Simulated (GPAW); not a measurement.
# Calculation of the molecule and its ions, with input and output: SiH$_{2}$ClO

- system: SiH$_{2}$ClO, multiplicity 2
- method: revPBE/dzp, UKS, scalar-relativistic datasets (GPAW 26.7.0)

The geometry comes from this level: PBE0-D4/def2-TZVP.

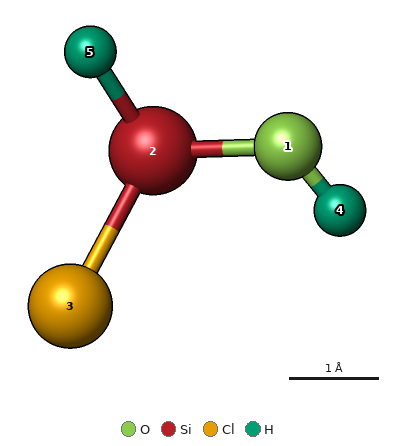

Figure 1. The structure (ball-and-stick view, seen on its broad side; atoms are numbered from 1 in the order of the input). Bond lengths as drawn: Cl–Si 2.07 Å, H–O 0.96 Å, H–Si 1.49 Å and O–Si 1.64 Å.

**The input (run.py)**
```python
from ase.io.zmatrix import parse_zmatrix
from gpaw import GPAW

zmat = """
O
Si 1 r2
Cl 2 r3 1 a3
H 1 r4 2 a4 3 d4
H 2 r5 1 a5 4 d5
"""
values = dict(r2=1.639405, r3=2.06545, a3=111.11785, r4=0.959402, a4=118.3467, d4=53.91755, r5=1.488242, a5=105.25757, d5=170.88166)
molecule = parse_zmatrix(zmat, defs=values)
molecule.center(vacuum=4.5)

energies = {}
for name, charge, unpaired in [("neutral", 0, 1), ("oxidised", 1, 0)]:
    molecule.set_initial_magnetic_moments([unpaired / len(molecule)] * len(molecule))
    calc = GPAW(mode="lcao",
                h=0.22,
                basis="dzp",
                occupations={"name": "fermi-dirac", "width": 0.01, "fixmagmom": unpaired > 0},
                charge=charge,
                symmetry="off",
                maxiter=100,
                xc="revPBE",
                txt=f'{name}.txt')
    molecule.calc = calc
    energies[name] = molecule.get_potential_energy()
    print(f'{name:10} {energies[name]:12.5f} eV')

ip = energies["oxidised"] - energies["neutral"]
print(f"Vertical IP = {ip:.3f} eV")
```

Run as:
```bash
OMP_NUM_THREADS=1 python run.py
```

**Log**
```
neutral       -19.30993 eV
oxidised      -11.20905 eV
Vertical IP = 8.101 eV
```

**Results in brief**

```json
{"quantity": "outcome", "value": "converged"}
{"quantity": "ionisation energy", "value": "8.10 eV"}
{"quantity": "hardware", "value": "1 thread of Arm Neoverse V2, 24 GiB of memory available, shared host"}
{"quantity": "wall time", "value": "12 s"}
{"quantity": "peak memory", "value": "0.52 GiB"}
```

**Notes**

On so coarse a grid the energy depends on the position of the molecule, which gives spurious forces.
